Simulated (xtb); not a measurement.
Geometry relaxation of ZnBHO (part 1 of 2)

System: ZnBHO.
Method: GFN2-xTB (xtb 6.7.1).

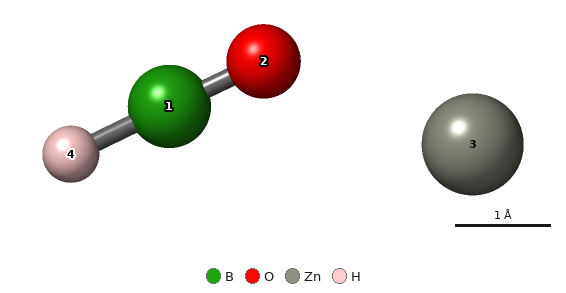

Figure 1. The input geometry (ball-and-stick view, seen on its broad side; atoms are numbered from 1 in the order of the input). Sticks mark near contacts. Bond lengths as drawn: B–H 1.16 Å and B–O 1.11 Å.

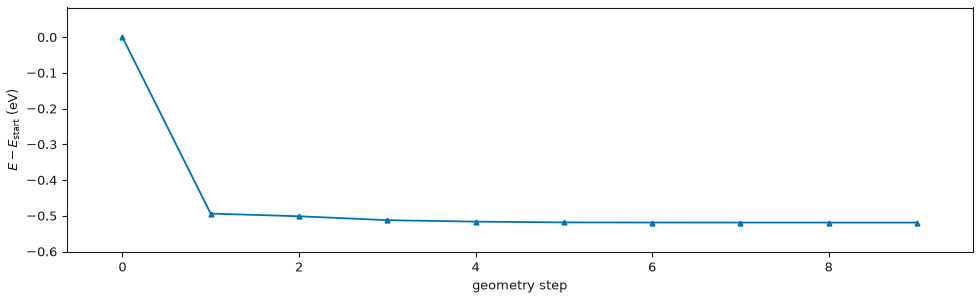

Figure 2. Progress of the relaxation, step by step (steps are counted from 0).

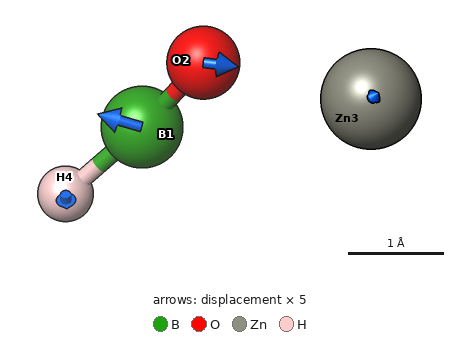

Figure 3. The starting structure with the displacements as blue arrows, magnified 5 times (ball-and-stick view, seen at a tilt). The two geometries are laid on each other by the best rigid fit. Over 9 geometry steps the energy falls by 0.519 eV. B1 moves most after the best rigid fit: 0.10 Å. By element the largest moves are B 0.10 Å, O 0.08 Å, H 0.05 Å, Zn 0.03 Å. Among the contacts that change: B1–O2 1.107 → 1.198 Å, B1–H4 1.156 → 1.146 Å. (Atoms are counted from 1 in the order of the input.)

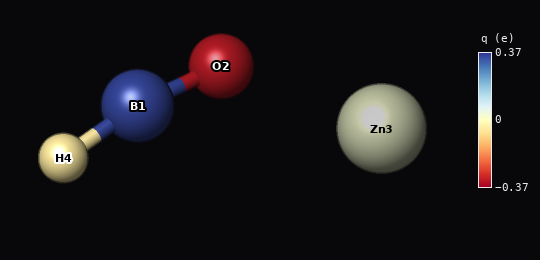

Figure 4. Mulliken charges, as the colour of each atom (ball-and-stick view, seen at a tilt; atoms are numbered from 1 in the order of the input). By element: B +0.35, O −0.33, Zn +0.02 and H −0.05 e.

These pictures come from the run below.

Input file (mol.coord)
```
$coord
      0.721289564508      0.090158833406      1.308049526205  b
     -0.294116974037      1.092488467169     -0.221627079896  o
     -2.544138281584     -0.321990434375     -3.837901478286  zn
      2.114187793709     -0.928989362866      2.646901588241  h
$end
```

File xcontrol
```
$opt
   engine=lbfgs
$end
```

Launch command:
```bash
xtb mol.coord --chrg 0 --opt tight --gfn 2 --input xcontrol > mol.out
```

Output
```
* xtb version 6.7.1
   ID    Z sym.   atoms
    1    5 b      1
    2    8 o      2
    3   30 zn     3
    4    1 h      4

           -------------------------------------------------
          |                Calculation Setup                |
           -------------------------------------------------

          program call               : xtb mol.coord --chrg 0 --opt tight --gfn 2 --input xcontrol
          coordinate file            : mol.coord
          omp threads                :                     1

molecular fragmentation (1/2 indicates fragments):
1121
# atoms in fragment 1/2:     3     1
 fragment masses (1/2) :       27.82       65.38
CMA distance (Bohr)    :   5.195
constraining FC (au)   :  0.0500

           -------------------------------------------------
          |                 G F N 2 - x T B                 |
           -------------------------------------------------

      * Hamiltonian:
        H0-scaling (s, p, d)           1.850000    2.230000    2.230000
        zeta-weighting                 0.500000
      * Dispersion:
        s8                             2.700000
        a1                             0.520000
        a2                             5.000000
        s9                             5.000000
      * Repulsion:
        kExp                           1.500000    1.000000
        rExp                           1.000000
      * Coulomb:
        alpha                          2.000000
        third order                    shell-resolved
        anisotropic                    true
        a3                             3.000000
        a5                             4.000000
        cn-shift                       1.200000
        cn-exp                         4.000000
        max-rad                        5.000000

          ...................................................
          :                      SETUP                      :
          :.................................................:
          :  # basis functions                  13          :
          :  # atomic orbitals                  13          :
          :  # shells                            7          :
          :  # electrons                        12          :
          :  max. iterations                   250          :
          :  Hamiltonian                  GFN2-xTB          :
          :  restarted?                      false          :
          :  GBSA solvation                  false          :
          :  PC potential                    false          :
          :  electronic temp.          300.0000000     K    :
          :  accuracy                    1.0000000          :
          :  -> integral cutoff          0.2500000E+02      :
          :  -> integral neglect         0.1000000E-07      :
          :  -> SCF convergence          0.1000000E-05 Eh   :
          :  -> wf. convergence          0.1000000E-03 e    :
          :  Broyden damping             0.4000000          :
          :  net charge                          0          :
          :  unpaired electrons                  0          :
          ...................................................

 iter      E             dE          RMSdq      gap      omega  full diag
   1     -6.2746147 -0.627461E+01  0.143E+01    6.31       0.0  T
   2     -6.4694360 -0.194821E+00  0.837E+00    3.19       1.0  T
   3     -6.4908844 -0.214484E-01  0.488E+00    3.10       1.0  T
   4     -6.4873897  0.349472E-02  0.323E+00    1.55       1.0  T
   5     -6.5003841 -0.129944E-01  0.748E-01    2.54       1.0  T
   6     -6.5010985 -0.714387E-03  0.279E-01    2.25       1.0  T
   7     -6.5011216 -0.231324E-04  0.109E-01    2.13       1.0  T
   8     -6.5011543 -0.327045E-04  0.543E-02    2.13       1.0  T
   9     -6.5011585 -0.416729E-05  0.133E-02    2.11       3.8  T
  10     -6.5011586 -0.136074E-06  0.954E-03    2.11       5.2  T
  11     -6.5011590 -0.363360E-06  0.680E-04    2.11      73.5  T
  12     -6.5011590 -0.174733E-08  0.250E-04    2.11     200.3  T

   *** convergence criteria satisfied after 12 iterations ***

         #    Occupation            Energy/Eh            Energy/eV
      -------------------------------------------------------------
         1        2.0000           -0.7089715             -19.2921
         2        2.0000           -0.5590758             -15.2132
         3        2.0000           -0.5375836             -14.6284
         4        2.0000           -0.5368756             -14.6091
         5        2.0000           -0.4860465             -13.2260
         6        2.0000           -0.2351571              -6.3990 (HOMO)
         7                         -0.1575661              -4.2876 (LUMO)
         8                         -0.1490059              -4.0547
         9                         -0.0050866              -0.1384
        10                         -0.0047147              -0.1283
        11                          0.1035962               2.8190
       ...                                ...                  ...
        13                          1.4407727              39.2054
      -------------------------------------------------------------
                  HL-Gap            0.0775910 Eh            2.1114 eV
             Fermi-level           -0.1963616 Eh           -5.3433 eV

 SCC (total)                   0 d,  0 h,  0 min,  0.002 sec
 SCC setup                      ...        0 min,  0.000 sec (  4.301%)
 Dispersion                     ...        0 min,  0.000 sec (  0.927%)
 classical contributions        ...        0 min,  0.000 sec (  0.421%)
 integral evaluation            ...        0 min,  0.000 sec (  9.887%)
 iterations                     ...        0 min,  0.001 sec ( 61.147%)
 molecular gradient             ...        0 min,  0.000 sec ( 19.554%)
 printout                       ...        0 min,  0.000 sec (  3.454%)

         :::::::::::::::::::::::::::::::::::::::::::::::::::::
         ::                     SUMMARY                     ::
         :::::::::::::::::::::::::::::::::::::::::::::::::::::
         :: total energy              -6.380388772776 Eh    ::
         :: gradient norm              0.324223840485 Eh/a0 ::
         :: HOMO-LUMO gap              2.111359487643 eV    ::
         ::.................................................::
         :: SCC energy                -6.501159099973 Eh    ::
         :: -> isotropic ES            0.034434830254 Eh    ::
         :: -> anisotropic ES          0.001475959958 Eh    ::
         :: -> anisotropic XC         -0.000638425511 Eh    ::
         :: -> dispersion             -0.001831355512 Eh    ::
         :: repulsion energy           0.120770327197 Eh    ::
         :: add. restraining           0.000000000000 Eh    ::
         :: total charge              -0.000000000000 e     ::
         :::::::::::::::::::::::::::::::::::::::::::::::::::::

      -----------------------------------------------------------
     |                       L-ANC optimizer                     |
      -----------------------------------------------------------
          low memory version by Sebastian Ehlert

          ...................................................
          :                      SETUP                      :
          :.................................................:
          :   energy convergence        0.1000000E-05 Eh    :
          :   grad. convergence         0.8000000E-03 Eh/a0 :
          :   optimization log               true           :
          :   writing optlog all                1     steps :
          :   Hessian reset                    20     steps :
          :   maximium step len.        1.0000000     a0    :
          :   LBFGS images                     20           :
          ...................................................
 * calculating model hessian...
Using Lindh-Hessian (1995)
 Shifting diagonal of input Hessian by    1.0011216910934309E-002
 Lowest  eigenvalues of input Hessian
    0.010000    0.000000    0.000000    0.000000    0.000000    0.000000
    0.000000    0.029963    0.080992    0.416388    0.523891    2.587555
 Highest eigenvalues
    0.000000    0.029963    0.080992    0.416388    0.523891    2.587555

........................................................................
.............................. CYCLE    1 ..............................
........................................................................

 iter      E             dE          RMSdq      gap      omega  full diag
   1     -6.4391065 -0.643911E+01  0.248E+00    0.91       0.0  T
   2     -6.4452911 -0.618458E-02  0.255E+00    2.81       1.0  T
   3     -6.4582118 -0.129207E-01  0.111E+00    1.98       1.0  T
   4     -6.4587986 -0.586754E-03  0.583E-01    1.73       1.0  T
   5     -6.4593217 -0.523157E-03  0.302E-01    1.44       1.0  T
   6     -6.4595814 -0.259695E-03  0.556E-02    1.54       1.0  T
   7     -6.4595883 -0.686748E-05  0.130E-02    1.56       3.9  T
   8     -6.4595886 -0.341342E-06  0.586E-03    1.56       8.5  T
   9     -6.4595887 -0.897391E-07  0.494E-04    1.55     101.2  T
  10     -6.4595887 -0.476774E-10  0.113E-04    1.55     443.3  T
     SCC iter.                  ...        0 min,  0.001 sec
     gradient                   ...        0 min,  0.000 sec
 * total energy  :    -6.3985335 Eh     change       -0.1814471E-01 Eh
   gradient norm :     0.0267697 Eh/a0  converged?    E=F G=F D=F
   step length   :     0.2068722 a0

........................................................................
.............................. CYCLE    2 ..............................
........................................................................

 iter      E             dE          RMSdq      gap      omega  full diag
   1     -6.4601822 -0.646018E+01  0.501E-01    1.51       0.0  T
   2     -6.4600580  0.124196E-03  0.420E-01    1.74       1.0  T
   3     -6.4604295 -0.371532E-03  0.210E-01    1.59       1.0  T
   4     -6.4604652 -0.357508E-04  0.609E-02    1.63       1.0  T
   5     -6.4604750 -0.975289E-05  0.116E-02    1.62       4.3  T
   6     -6.4604751 -0.913244E-07  0.438E-03    1.62      11.4  T
   7     -6.4604751 -0.252038E-07  0.163E-03    1.62      30.7  T
   8     -6.4604751 -0.703480E-08  0.258E-04    1.62     193.8  T
   9     -6.4604751 -0.377574E-10  0.460E-05    1.62    1086.2  T
     SCC iter.                  ...        0 min,  0.001 sec
     gradient                   ...        0 min,  0.000 sec
 * total energy  :    -6.3988108 Eh     change       -0.2773082E-03 Eh
   gradient norm :     0.0167047 Eh/a0  converged?    E=F G=F D=F
   step length   :     0.1016703 a0

........................................................................
.............................. CYCLE    3 ..............................
........................................................................

 iter      E             dE          RMSdq      gap      omega  full diag
   1     -6.4681975 -0.646820E+01  0.683E-01    1.86       0.0  T
   2     -6.4682821 -0.846161E-04  0.368E-01    1.65       1.0  T
   3     -6.4682395  0.426463E-04  0.316E-01    1.79       1.0  T
   4     -6.4684004 -0.160981E-03  0.866E-02    1.70       1.0  T
   5     -6.4684232 -0.227123E-04  0.794E-03    1.71       6.3  T
   6     -6.4684232 -0.431988E-08  0.183E-03    1.72      27.4  T
   7     -6.4684232 -0.356724E-08  0.564E-04    1.71      88.7  T
   8     -6.4684232  0.850164E-11  0.184E-04    1.71     272.0  T
     SCC iter.                  ...        0 min,  0.000 sec
     gradient                   ...        0 min,  0.000 sec
 * total energy  :    -6.3992140 Eh     change       -0.4032133E-03 Eh
   gradient norm :     0.0165672 Eh/a0  converged?    E=F G=F D=F
   step length   :     0.1213925 a0

........................................................................
.............................. CYCLE    4 ..............................
........................................................................

 iter      E             dE          RMSdq      gap      omega  full diag
   1     -6.4660649 -0.646606E+01  0.103E-01    1.67       0.0  T
   2     -6.4660685 -0.361338E-05  0.998E-02    1.72       1.0  T
   3     -6.4660771 -0.860823E-05  0.548E-02    1.70       1.0  T
   4     -6.4660740  0.304722E-05  0.338E-02    1.71       1.5  T
   5     -6.4660773 -0.328647E-05  0.227E-03    1.70      22.0  T
   6     -6.4660773 -0.517487E-08  0.435E-04    1.70     114.9  T
   7     -6.4660773 -0.334569E-09  0.131E-04    1.70     382.3  T
     SCC iter.                  ...        0 min,  0.000 sec
     gradient                   ...        0 min,  0.000 sec
 * total energy  :    -6.3993618 Eh     change       -0.1477927E-03 Eh
   gradient norm :     0.0061137 Eh/a0  converged?    E=F G=F D=F
   step length   :     0.0233785 a0
```

The xtb run behind this (4 atoms in its input) took 0.05 s (wall time) on one thread of Intel Xeon at 2.7 GHz. The host was shared with other jobs.
